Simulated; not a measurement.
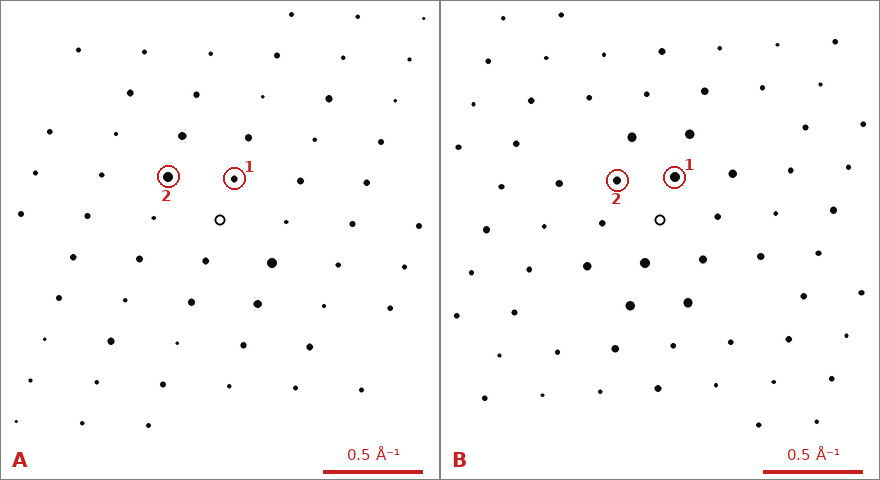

Kinematic electron diffraction patterns (200 kV, B = 0.5 Å², same scale) along [111] of the run's own cell, for the start and the end of one relaxation of Ti2I with DFT PBE, scalar-relativistic, plane waves, PAW. k mesh 6×6×10. The start is a generated model structure, and the relaxation ends in the nearest stationary point of its symmetry, not necessarily the ground state. Spot 1 is -1 1 0 and spot 2 is -1 0 1 in both.

Start structure:

```yaml
crystal:
  lattice:
    - [6.01214, 0.00000, 0.00000]
    - [0.00000, 6.19520, 0.00000]
    - [0.00000, 0.00000, 4.04663]
  atoms:
    - { symbol: Ti, position: [0.22500, 0.82500, 0.50000] }
    - { symbol: Ti, position: [0.72500, 0.67500, 0.00000] }
    - { symbol: Ti, position: [0.77500, 0.17500, 0.50000] }
    - { symbol: Ti, position: [0.27500, 0.32500, 0.00000] }
    - { symbol: I, position: [0.50000, 0.50000, 0.50000] }
    - { symbol: I, position: [0.00000, 0.00000, 0.00000] }
```

**Which pattern belongs to the start structure, and which to the relaxed one?**

B is the start: its cell gives d(1) = 4.314 Å, d(2) = 3.357 Å and an angle of 66.4°. A is the relaxed structure, with d(1) = 4.513 Å (+4.6 %), d(2) = 2.908 Å (-13.4 %) and 69.5°.

**Name reflections whose intensity changes strongly on relaxation.**

2 -3 1, 2 0 -2 come into sight; 3 -3 0 goes from 29 to 0.24 % of the strongest spot; 4 -3 -1 goes from 26 to 2.3 % of the strongest spot; 0 1 -1 goes from 14 to 2 % of the strongest spot.

**Summarise the relaxation behind the change.**

The volume changed by -10.4 % to 22.51 Å³ an atom; with the mean shift removed, the atoms moved by up to 0.71 Å relative to the cell; the space group stayed Pnnm (No. 58); the free energy fell by 270 meV an atom. Relaxed cell: a = 6.127 Å, b = 6.673 Å, c = 3.303 Å, α = 90.00°, β = 90.00°, γ = 90.00°.

Cost: the PBE cell relaxation behind this (6 atoms in its input) took 3.7 min of wall time on one thread of AMD EPYC 9B45 (Zen 5), with a peak memory of 0.84 GiB. The command was `dft run input.yaml --threads 1 --pin off --max-ram 2560MiB --backend cpu --events-out ev --progress --plain --runs-dir out`. The host was shared with other jobs. The program was a development build.
